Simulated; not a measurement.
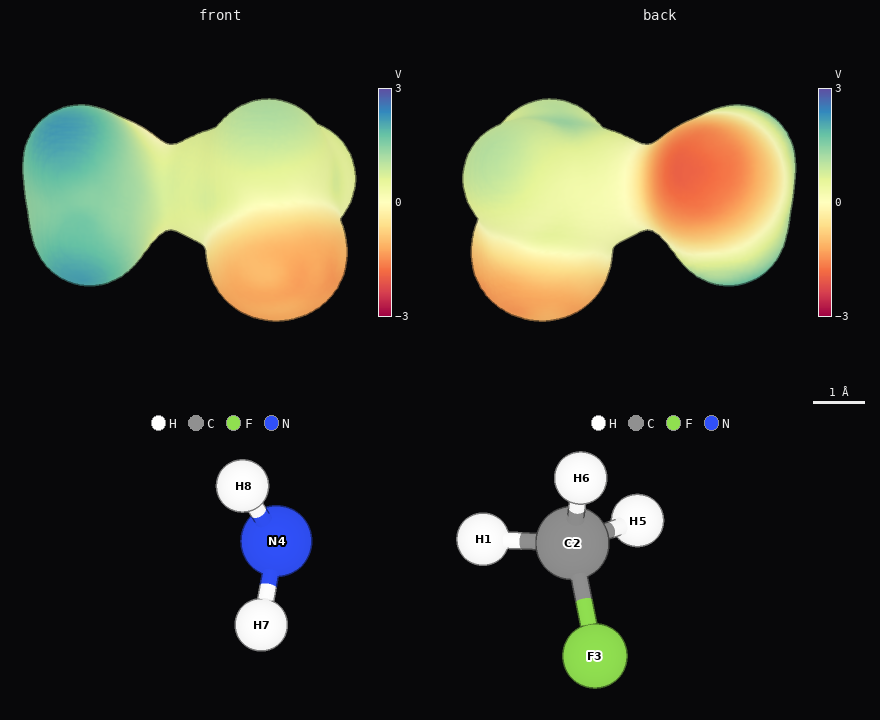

*CH$_{3}$F···NH$_{2}$ (doublet). The molecular electrostatic potential painted on the density surface at 0.004 e/bohr³, seen from the front and from behind; red is negative and blue positive. The bare structure is drawn below in the same view.*

Not at a stationary point (largest force 0.5 eV/Å).

Computed with an electronic-structure code, UKS r2SCANh/def2-SVP.

```xyz
8

H    -0.2190   -0.4209   -0.0045
C    -1.2874   -0.2191    0.0110
F    -1.6406    0.5061   -1.1001
N     2.0785   -0.1020    0.0487
H    -1.8301   -1.1756    0.0150
H    -1.5495    0.3453    0.9191
H     2.1533    0.5594   -0.7425
H     2.2947    0.5066    0.8532
```

> Describe the electrostatic potential map.

The most negative region (about −1.9 V) lies over N4, the most positive (about +2.2 V) over H7 and H8. N4 is a likely acceptor of a hydrogen bond.

Cost: the r2SCANh/def2-SVP relaxation behind this (8 atoms in its input) took 30 s (wall time) on 2 threads of Arm Neoverse N1, with a peak memory of 0.19 GiB. The host was shared, so the time is rough. The program was a development build.
